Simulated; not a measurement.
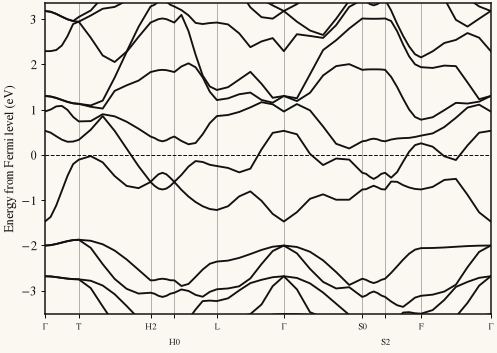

Band structure. Energies are counted from the Fermi level. The path runs straight from each named point to the next. The path has few k points, so lines between them are rough.

The input:

```
crystal:
  lattice:
    - [5.025388, 0.0, 0.0]
    - [-2.512694, 4.352118, 0.0]
    - [0.0, -2.901409, 8.511781]
  atoms:
    - { symbol: Na, position: [0.2075, 0.415, 0.6225] }
    - { symbol: Na, position: [0.7925, 0.585, 0.3775] }
    - { symbol: Pb, position: [0.0, 0.0, 0.0] }
    - { symbol: P, position: [0.0933, 0.1866, 0.2799] }
    - { symbol: P, position: [0.9067, 0.8134, 0.7201] }
    - { symbol: Na, position: [0.4019, 0.8038, 0.2057] }
    - { symbol: Na, position: [0.5981, 0.1962, 0.7943] }
  symmetry: { tolerance: 0.0003 }
kpoints:
  mp_grid: { grid: [6, 6, 6], shift: [0, 0, 0] }
  band_path:
    path:
      - [0.0, 0.0, 0.0]
      - [0.0, 0.0, 0.5]
      - [0.62793589, -0.31396794, 0.5]
      - [0.68603206, -0.37206411, 0.18603206]
      - [0.5, 0.0, 0.0]
      - [0.0, 0.0, 0.0]
      - [0.68603206, -0.34301603, 0.0]
      - [0.65698397, -0.34301603, 0.34301603]
      - [0.5, -0.5, 0.5]
      - [0.0, 0.0, 0.0]
    npoints: 6
magnetization:
  spin_polarized: false
scf:
  occupations: { method: methfessel_paxton, width: 0.0936 }
  lower_state_search: "off"
  max_iter: 200
hamiltonian:
  pseudopotentials: { kind: paw }
  xc: pbesol
total_charge: -1
basis:
  ecutwfc: 420
  fft_grid_basis: typed
output:
  forces: true
  stress: true
  eigenvalues: true
  bader: true
  populations: true
  elf: true
  write_potential: true
  volumetric_format: npy
  dos:
    e_range: [-12, 8]
    de: 0.05
    projected: { site_lists: { Na: [Na], P: [P], Pb: [Pb] } }
checkpoint:
  read: saved_state
```

Q: Does this material conduct, going by its bands?

A: A metal: bands cross the Fermi level along this path.

Q: Which levels at Γ lie nearest to the Fermi level?

A: At Γ the nearest levels lie 1.47 eV below and 0.53 eV above the Fermi level.

The structure was built from a prototype or by substitution, so it need not be a known phase. The atoms aren't at rest in this cell (largest force 3.0 eV/Å), so the relaxed material can differ. The cell carries a charge of -1 e on a uniform background. Spin-orbit coupling is left out, which matters for Pb.

Timing: the run behind this (7 atoms in its input) took 53 s of wall time on one thread (processor not recorded). The program was a development build.
